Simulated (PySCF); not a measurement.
# C11H16: NMR shielding calculation

System: C11H16.
Method: GIAO B97-D/def2-SVP NMR shielding, non-relativistic, gas phase (PySCF 2.14.0).

The geometry comes from this level: GFN2-xTB. Figures and captions count atoms from 1; the log counts them from 0 in places.

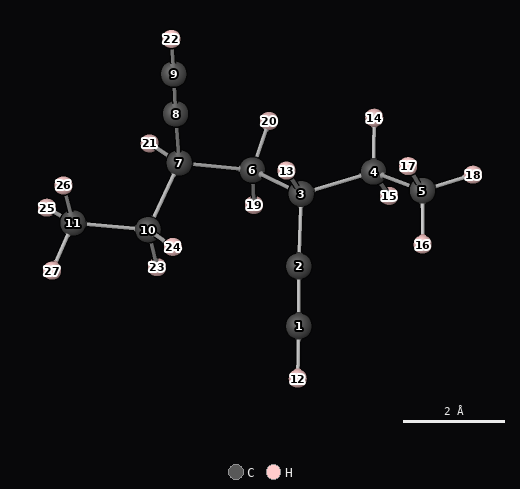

**Figure 1.** The structure as given in the input (ball-and-stick view, seen at a tilt; atoms are numbered from 1 in the order of the input).

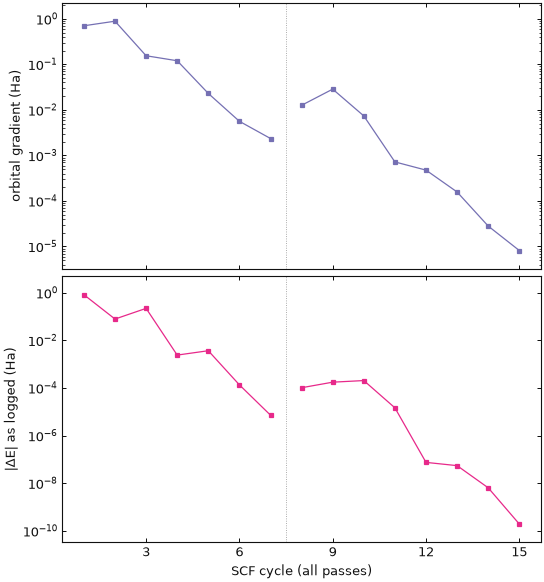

**Figure 2.** Convergence of the self-consistent field: orbital gradient and size of the energy change against the SCF cycle. The dotted line marks the change from a coarse to the final integration grid. The first 7 cycles use a coarse grid, the final grid takes over at cycle 8, and the field converges after 15 cycles in all.

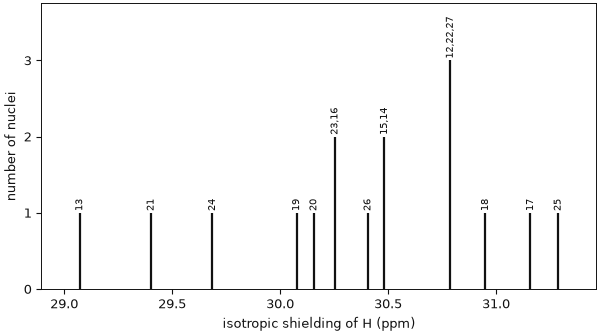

**Figure 3.** Isotropic shieldings of the hydrogen nuclei in this fixed geometry, labelled by atom number; shielding grows to the right, so chemical shift grows to the left. The least shielded is H13 (29.1 ppm), the most shielded H25 (31.3 ppm).

The input and output of the run follow.

**Input file**
```
{"job": {"xc": "B97-D", "basis": "def2-SVP", "kind": "nmr", "pop": false}, "charge": 0, "multiplicity": 1}
C      1.681069    -2.143023     0.666270
C      1.361478    -1.037452     0.337189
C      1.023116     0.303424    -0.104894
C      2.304425     1.036787    -0.535925
C      3.294220     1.183976     0.612798
C      0.005338     0.257159    -1.258095
C     -1.453384     0.091047    -0.798034
C     -1.833730     1.206405     0.051576
C     -2.122517     2.123431     0.764410
C     -1.707982    -1.238802    -0.074645
C     -3.194436    -1.471610     0.167411
H      1.940447    -3.112901     0.970513
H      0.575408     0.849498     0.735087
H      2.031899     2.027706    -0.907210
H      2.773034     0.485355    -1.354768
H      3.582137     0.206551     0.992974
H      2.849902     1.751906     1.427872
H      4.189332     1.704128     0.279303
H      0.261585    -0.559692    -1.937193
H      0.076558     1.194092    -1.817211
H     -2.089045     0.120588    -1.693844
H     -2.389169     2.927935     1.382769
H     -1.301139    -2.050729    -0.681394
H     -1.179535    -1.241251     0.879756
H     -3.737366    -1.512668    -0.775185
H     -3.610945    -0.665101     0.767152
H     -3.350596    -2.410335     0.693727
```

The first line tells a small driver script what to run in PySCF; the rest is the geometry in Å.

Launched with:
```bash
OMP_NUM_THREADS=1 python <driver script> task.json out
```

**The program's output**
```
coarse grid: 21872 points
cycle   1  E = -427.7983620986  dE =  8.234e-01  |g| = 7.042e-01  |ddm| = 5.663e+00
cycle   2  E = -427.7201085267  dE =  7.825e-02  |g| = 8.876e-01  |ddm| = 2.002e+00
cycle   3  E = -427.9399478465  dE = -2.198e-01  |g| = 1.546e-01  |ddm| = 1.217e+00
cycle   4  E = -427.9423437032  dE = -2.396e-03  |g| = 1.201e-01  |ddm| = 2.512e-01
cycle   5  E = -427.9459964439  dE = -3.653e-03  |g| = 2.300e-02  |ddm| = 1.145e-01
cycle   6  E = -427.9461310943  dE = -1.347e-04  |g| = 5.618e-03  |ddm| = 3.192e-02
cycle   7  E = -427.9461382664  dE = -7.172e-06  |g| = 2.353e-03  |ddm| = 8.756e-03
final grid: 209240 points
cycle   8  E = -428.0077763416  dE = -1.020e-04  |g| = 1.262e-02  |ddm| = 1.349e-01
cycle   9  E = -428.0076018814  dE =  1.745e-04  |g| = 2.857e-02  |ddm| = 4.220e-02
cycle  10  E = -428.0078058227  dE = -2.039e-04  |g| = 7.372e-03  |ddm| = 3.098e-02
cycle  11  E = -428.0078204100  dE = -1.459e-05  |g| = 7.199e-04  |ddm| = 7.319e-03
cycle  12  E = -428.0078204845  dE = -7.455e-08  |g| = 4.756e-04  |ddm| = 1.062e-03
cycle  13  E = -428.0078205390  dE = -5.443e-08  |g| = 1.573e-04  |ddm| = 5.849e-04
cycle  14  E = -428.0078205453  dE = -6.377e-09  |g| = 2.809e-05  |ddm| = 1.777e-04
cycle  15  E = -428.0078205455  dE = -1.920e-10  |g| = 8.152e-06  |ddm| = 4.723e-05
converged SCF energy = -428.0078205455

GIAO shielding tensors (ppm)
atom      isotropic    diamagn.    paramagn.     s11        s22        s33       span
  0 C      126.797     263.191    -136.394     64.906     70.307    245.176    180.270
  1 C      109.193     254.957    -145.763     17.419     21.770    288.392    270.973
  2 C      160.267     254.906     -94.639    150.170    157.981    172.650     22.481
  3 C      156.441     244.800     -88.359    140.022    155.297    174.005     33.983
  4 C      176.409     243.293     -66.884    165.352    173.997    189.877     24.525
  5 C      146.079     251.493    -105.414    136.874    142.356    159.007     22.133
  6 C      155.033     255.986    -100.953    146.847    151.863    166.389     19.542
  7 C      111.904     254.957    -143.053     20.618     26.700    288.395    267.777
  8 C      127.672     262.673    -135.002     62.711     68.218    252.086    189.375
  9 C      158.475     248.460     -89.985    149.591    157.324    168.510     18.920
 10 C      175.293     242.697     -67.404    163.689    172.006    190.184     26.495
 11 H       30.764      38.449      -7.686     25.231     26.295     40.766     15.535
 12 H       29.072      37.529      -8.457     24.984     28.574     33.658      8.675
 13 H       30.485      31.169      -0.685     25.581     30.685     35.188      9.607
 14 H       30.482      30.089       0.393     26.228     30.584     34.635      8.407
 15 H       30.276      29.382       0.893     25.350     30.962     34.514      9.163
 16 H       31.160      30.410       0.749     27.115     29.718     36.646      9.531
 17 H       30.951      24.339       6.612     26.582     28.121     38.150     11.569
 18 H       30.076      34.086      -4.010     26.990     29.860     33.379      6.388
 19 H       30.156      33.261      -3.105     25.191     31.055     34.222      9.031
 20 H       29.403      28.762       0.641     26.110     27.705     34.393      8.282
 21 H       30.789      38.037      -7.248     25.300     25.984     41.083     15.783
 22 H       30.232      33.649      -3.416     24.751     31.593     34.353      9.602
 23 H       29.687      36.232      -6.545     24.111     30.230     34.719     10.609
 24 H       31.288      26.780       4.508     27.484     28.975     37.404      9.920
 25 H       30.407      28.971       1.436     25.624     30.804     34.792      9.169
 26 H       30.813      26.902       3.911     26.332     28.429     37.677     11.345
```

**Key numbers**

- outcome: converged
- total energy: −428.007821 hartree
- HOMO: −6.15 eV
- LUMO: 0.39 eV
- dipole moment: 0.48 D
- isotropic shielding, C: 109.2 to 176.4 ppm
- isotropic shielding, H: 29.1 to 31.3 ppm
- hardware: 1 CPU thread, shared host
- wall time: 79 s
- peak memory: 1 GiB

Hardware used: one thread of Intel Xeon Platinum 8375C. The machine was shared with other jobs.
